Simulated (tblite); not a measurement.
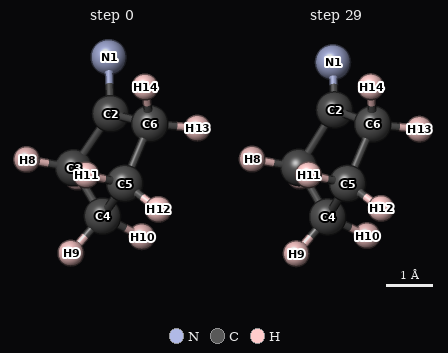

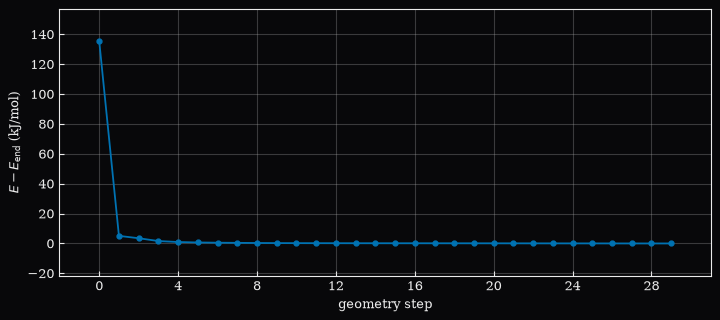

First and last geometry of a relaxation of C5H8N (multiplicity 2), with the history of the run. Style: ball-and-stick. Shown from a free direction.

Theory: GFN2-xTB geometry optimisation, gas phase (tblite). 

Question: Read the history and describe the run.

Answer: It converged. The energy falls by 135.4 kJ/mol in 29 geometry steps. The atom that moves furthest after the best rigid fit is the N atom (0.13 Å). By element the largest moves are N 0.13 Å, C 0.10 Å, H 0.06 Å. Among the contacts that change: C–N 1.454 → 1.218 Å, C–C 1.493 → 1.530 Å, C–H 1.106 → 1.092 Å, C–C 1.518 → 1.527 Å. Bond angles that change, for instance: C–C–C 114.7° → 106.9°, C–C–C 99.9° → 105.1°, N–C–C 121.8° → 126.5°. Cost: 0.12 s on 1 thread of Arm Neoverse V1 (shared host).

```tsv
step	E − E(0), kJ/mol
0	0.00
1	-130.37
2	-131.94
3	-133.82
4	-134.48
5	-134.77
6	-134.93
7	-135.03
8	-135.13
9	-135.19
10	-135.23
11	-135.25
12	-135.27
13	-135.29
14	-135.30
15	-135.30
16	-135.31
17	-135.32
18	-135.33
19	-135.34
20	-135.35
21	-135.36
22	-135.37
23	-135.39
24	-135.40
25	-135.41
26	-135.42
27	-135.44
28	-135.44
29	-135.44
```
